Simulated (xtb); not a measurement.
## Geometry relaxation of CH$_{5}$O$_{2}$Si$_{2}$ (part 1 of 5)

- system: CH$_{5}$O$_{2}$Si$_{2}$, multiplicity 2
- method: GFN2-xTB (xtb 6.7.1)

The geometry comes from this level: GFN2-xTB.

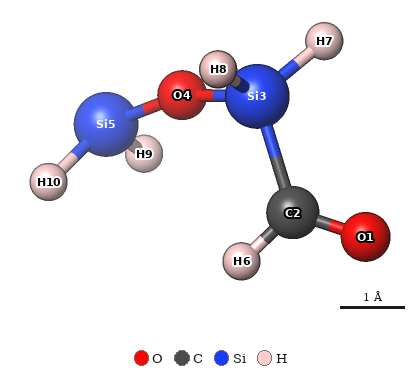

The input geometry (ball-and-stick view, seen at a tilt; atoms are numbered from 1 in the order of the input).

### Summary

| quantity | value |
| --- | --- |
| outcome | converged |
| electrons treated | 29 |
| total energy | −16.282189 hartree |
| dispersion energy | −0.006738 hartree |
| basis functions | 37 |
| zero-point energy | 0.052458 hartree |
| dipole moment | 3.50 D |
| wavenumbers, lowest and highest | 30 and 2635 cm⁻¹ |
| hardware | 1 thread of Intel Xeon (Sapphire Rapids), 192 GiB of memory available, shared host |
| wall time | 0.54 s |
| peak memory | 0.071 GiB |

### Input file (geom.xyz)
```
10
CH5O2Si2
O     -1.55055     1.52477     1.86843
C     -0.61242     1.02635     1.28932
Si    -0.46302    -0.81063     0.78546
O      0.22119    -0.80527    -0.68967
Si     1.04845    -0.35324    -2.00728
H      0.22185     1.69045     0.95732
H     -1.76046    -1.44704     0.62078
H      0.46922    -1.49843     1.67735
H      0.14486     0.36460    -2.88865
H      2.28089     0.30845    -1.61306
```

Launched with:
```bash
xtb --ohess vtight -u 1 --parallel 1 -- geom.xyz > run.log
```

### Log
```
* xtb version 6.7.1
   ID    Z sym.   atoms
    1    8 O      1, 4
    2    6 C      2
    3   14 Si     3, 5
    4    1 H      6-10

           -------------------------------------------------
          |                Calculation Setup                |
           -------------------------------------------------

          program call               : xtb --ohess vtight -u 1 --parallel 1 -- geom.xyz
          coordinate file            : geom.xyz
          omp threads                :                     1

           -------------------------------------------------
          |                 G F N 2 - x T B                 |
           -------------------------------------------------

      * Hamiltonian:
        H0-scaling (s, p, d)           1.850000    2.230000    2.230000
        zeta-weighting                 0.500000
      * Dispersion:
        s8                             2.700000
        a1                             0.520000
        a2                             5.000000
        s9                             5.000000
      * Repulsion:
        kExp                           1.500000    1.000000
        rExp                           1.000000
      * Coulomb:
        alpha                          2.000000
        third order                    shell-resolved
        anisotropic                    true
        a3                             3.000000
        a5                             4.000000
        cn-shift                       1.200000
        cn-exp                         4.000000
        max-rad                        5.000000

          ...................................................
          :                      SETUP                      :
          :.................................................:
          :  # basis functions                  37          :
          :  # atomic orbitals                  35          :
          :  # shells                           17          :
          :  # electrons                        29          :
          :  max. iterations                   250          :
          :  Hamiltonian                  GFN2-xTB          :
          :  restarted?                      false          :
          :  GBSA solvation                  false          :
          :  PC potential                    false          :
          :  electronic temp.          300.0000000     K    :
          :  accuracy                    1.0000000          :
          :  -> integral cutoff          0.2500000E+02      :
          :  -> integral neglect         0.1000000E-07      :
          :  -> SCF convergence          0.1000000E-05 Eh   :
          :  -> wf. convergence          0.1000000E-03 e    :
          :  Broyden damping             0.4000000          :
          :  net charge                          0          :
          :  unpaired electrons                  1          :
          ...................................................

 iter      E             dE          RMSdq      gap      omega  full diag
   1    -16.3389261 -0.163389E+02  0.781E+00    0.82       0.0  T
   2    -16.3656711 -0.267450E-01  0.494E+00    0.25       1.0  T
   3    -16.3190373  0.466338E-01  0.382E+00    2.34       1.0  T
   4    -16.4082768 -0.892395E-01  0.170E+00    0.67       1.0  T
   5    -16.4092074 -0.930604E-03  0.903E-01    0.59       1.0  T
   6    -16.4097392 -0.531853E-03  0.416E-01    0.41       1.0  T
   7    -16.4101174 -0.378206E-03  0.254E-01    0.49       1.0  T
   8    -16.4101645 -0.470700E-04  0.147E-01    0.47       1.0  T
   9    -16.4101617  0.284641E-05  0.561E-02    0.45       1.0  T
  10    -16.4101743 -0.126425E-04  0.201E-02    0.47       1.6  T
  11    -16.4101744 -0.114038E-06  0.120E-02    0.47       2.6  T
  12    -16.4101743  0.111177E-06  0.814E-03    0.47       3.9  T
  13    -16.4101746 -0.298720E-06  0.140E-03    0.47      22.6  T
  14    -16.4101746  0.710039E-08  0.136E-03    0.47      23.3  T
  15    -16.4101746 -0.872716E-08  0.565E-04    0.47      56.0  T
  16    -16.4101746 -0.132738E-08  0.436E-05    0.47     726.1  T

   *** convergence criteria satisfied after 16 iterations ***

         #    Occupation            Energy/Eh            Energy/eV
      -------------------------------------------------------------
         1        2.0000           -0.7817572             -21.2727
       ...           ...                  ...                  ...
         9        2.0000           -0.5023368             -13.6693
        10        2.0000           -0.4994448             -13.5906
        11        2.0000           -0.4706861             -12.8080
        12        2.0000           -0.4425416             -12.0422
        13        2.0000           -0.4265437             -11.6068
        14        2.0000           -0.3687362             -10.0338
        15        0.9999           -0.2926984              -7.9647 (HOMO)
        16        0.0001           -0.2755672              -7.4986 (LUMO)
        17                         -0.2042623              -5.5583
        18                         -0.1773328              -4.8255
        19                         -0.1714666              -4.6658
        20                         -0.1586976              -4.3184
       ...                                ...                  ...
        35                          0.8851037              24.0849
      -------------------------------------------------------------
                  HL-Gap            0.0171312 Eh            0.4662 eV
             Fermi-level           -0.3074251 Eh           -8.3655 eV

 SCC (total)                   0 d,  0 h,  0 min,  0.010 sec
 SCC setup                      ...        0 min,  0.000 sec (  1.023%)
 Dispersion                     ...        0 min,  0.000 sec (  0.465%)
 classical contributions        ...        0 min,  0.000 sec (  0.182%)
 integral evaluation            ...        0 min,  0.001 sec ( 12.356%)
 iterations                     ...        0 min,  0.005 sec ( 56.489%)
 molecular gradient             ...        0 min,  0.003 sec ( 27.710%)
 printout                       ...        0 min,  0.000 sec (  1.616%)

         :::::::::::::::::::::::::::::::::::::::::::::::::::::
         ::                     SUMMARY                     ::
         :::::::::::::::::::::::::::::::::::::::::::::::::::::
         :: total energy             -16.282149678196 Eh    ::
         :: gradient norm              0.000740709635 Eh/a0 ::
         :: HOMO-LUMO gap              0.466164763051 eV    ::
         ::.................................................::
         :: SCC energy               -16.410164472273 Eh    ::
         :: -> isotropic ES            0.061755916930 Eh    ::
         :: -> anisotropic ES         -0.001304134160 Eh    ::
         :: -> anisotropic XC          0.001751335879 Eh    ::
         :: -> dispersion             -0.006747375354 Eh    ::
         :: repulsion energy           0.128014794077 Eh    ::
         :: add. restraining           0.000000000000 Eh    ::
         :: total charge              -0.000000000000 e     ::
         :::::::::::::::::::::::::::::::::::::::::::::::::::::

      -----------------------------------------------------------
     |                   =====================                   |
     |                        A N C O P T                        |
     |                   =====================                   |
     |               Approximate Normal Coordinate               |
     |                Rational Function Optimizer                |
      -----------------------------------------------------------
      -----------------------------------------------------------
     |                   =====================                   |
     |                        A N C O P T                        |
     |                   =====================                   |
     |               Approximate Normal Coordinate               |
     |                Rational Function Optimizer                |
      -----------------------------------------------------------

          ...................................................
          :                      SETUP                      :
          :.................................................:
          :   optimization level         verytight          :
          :   max. optcycles                   200          :
          :   ANC micro-cycles                  20          :
          :   degrees of freedom                24          :
          :.................................................:
          :   RF solver                   davidson          :
          :   write xtbopt.log                true          :
          :   linear?                        false          :
          :   energy convergence         0.1000000E-06 Eh   :
          :   grad. convergence          0.2000000E-03 Eh/α :
          :   maxmium RF displ.          1.0000000          :
          :   Hlow (freq-cutoff)         0.1000000E-01      :
          :   Hmax (freq-cutoff)         5.0000000          :
          :   S6 in model hess.         20.0000000          :
          ...................................................

generating ANC from exact Hessian ...
Using Lindh-Hessian (1995)
 Shifting diagonal of input Hessian by    1.0268509772941904E-002
 Lowest  eigenvalues of input Hessian
    0.010000    0.000000    0.010116    0.000000    0.000000    0.000000
    0.000000    0.000000    0.014304    0.017414    0.022993    0.028602
    0.033866    0.036218    0.046610    0.049906    0.063120    0.080529
 Highest eigenvalues
    0.666498    0.691687    0.909292    1.028718    2.043844    2.219427

........................................................................
.............................. CYCLE    1 ..............................
........................................................................

 iter      E             dE          RMSdq      gap      omega  full diag
   1    -16.4101746 -0.164102E+02  0.149E-05    0.47       0.0  T
   2    -16.4101746  0.934364E-12  0.148E-05    0.47    2137.1  T
   3    -16.4101746 -0.121503E-11  0.918E-06    0.47    3443.1  T
     SCC iter.                  ...        0 min,  0.002 sec
     gradient                   ...        0 min,  0.002 sec
 * total energy  :   -16.2821497 Eh     change       -0.1595168E-11 Eh
   gradient norm :     0.0007378 Eh/α   predicted     0.0000000E+00 (-100.00%)
   displ. norm   :     0.0264399 α      lambda       -0.7501211E-05
   maximum displ.:     0.0152493 α      in ANC's #4, #3, #1, ...

........................................................................
.............................. CYCLE    2 ..............................
........................................................................

 iter      E             dE          RMSdq      gap      omega  full diag
   1    -16.4101985 -0.164102E+02  0.735E-02    0.47       0.0  T
   2    -16.4101922  0.625497E-05  0.519E-02    0.45       1.0  T
   3    -16.4101853  0.690227E-05  0.558E-02    0.47       1.0  T
   4    -16.4102015 -0.162124E-04  0.487E-03    0.46       6.5  T
   5    -16.4102016 -0.488716E-07  0.291E-03    0.46      10.9  T
   6    -16.4102016 -0.231771E-08  0.126E-03    0.46      25.2  T
   7    -16.4102016 -0.311622E-08  0.564E-04    0.46      56.1  T
   8    -16.4102016 -0.491866E-09  0.323E-04    0.46      97.8  T
     SCC iter.                  ...        0 min,  0.003 sec
     gradient                   ...        0 min,  0.002 sec
 * total energy  :   -16.2821447 Eh     change        0.4956362E-05 Eh
   gradient norm :     0.0015902 Eh/α   predicted    -0.3753482E-05 (-175.73%)
   displ. norm   :     0.0134296 α      lambda       -0.1147043E-04
   maximum displ.:     0.0070297 α      in ANC's #10, #11, #1, ...

........................................................................
.............................. CYCLE    3 ..............................
........................................................................

 iter      E             dE          RMSdq      gap      omega  full diag
   1    -16.4102350 -0.164102E+02  0.464E-02    0.46       0.0  T
   2    -16.4102330  0.202283E-05  0.332E-02    0.47       1.0  T
   3    -16.4102293  0.363462E-05  0.353E-02    0.46       1.0  T
   4    -16.4102361 -0.675963E-05  0.396E-03    0.47       8.0  T
   5    -16.4102361 -0.559072E-07  0.164E-03    0.47      19.3  T
   6    -16.4102361 -0.947026E-09  0.773E-04    0.47      40.9  T
   7    -16.4102361 -0.224580E-08  0.251E-04    0.47     126.0  T
     SCC iter.                  ...        0 min,  0.002 sec
     gradient                   ...        0 min,  0.002 sec
 * total energy  :   -16.2821546 Eh     change       -0.9901604E-05 Eh
   gradient norm :     0.0003010 Eh/α   predicted    -0.5735534E-05 ( -42.07%)
   displ. norm   :     0.0211651 α      lambda       -0.2136052E-05
   maximum displ.:     0.0139359 α      in ANC's #1, #4, #3, ...

........................................................................
.............................. CYCLE    4 ..............................
........................................................................

 iter      E             dE          RMSdq      gap      omega  full diag
   1    -16.4102079 -0.164102E+02  0.332E-02    0.47       0.0  T
   2    -16.4102070  0.892905E-06  0.239E-02    0.48       1.3  T
   3    -16.4102049  0.216305E-05  0.243E-02    0.46       1.3  T
   4    -16.4102084 -0.354704E-05  0.282E-03    0.47      11.2  T
   5    -16.4102084 -0.151457E-07  0.144E-03    0.47      22.0  T
   6    -16.4102084 -0.273680E-08  0.596E-04    0.47      53.0  T
   7    -16.4102084 -0.189202E-08  0.149E-04    0.47     211.5  T
     SCC iter.                  ...        0 min,  0.003 sec
     gradient                   ...        0 min,  0.002 sec
 * total energy  :   -16.2821575 Eh     change       -0.2839953E-05 Eh
   gradient norm :     0.0002034 Eh/α   predicted    -0.1067204E-05 ( -62.42%)
   displ. norm   :     0.0792746 α      lambda       -0.6574971E-05
   maximum displ.:     0.0484910 α      in ANC's #1, #4, #3, ...

........................................................................
.............................. CYCLE    5 ..............................
........................................................................
```
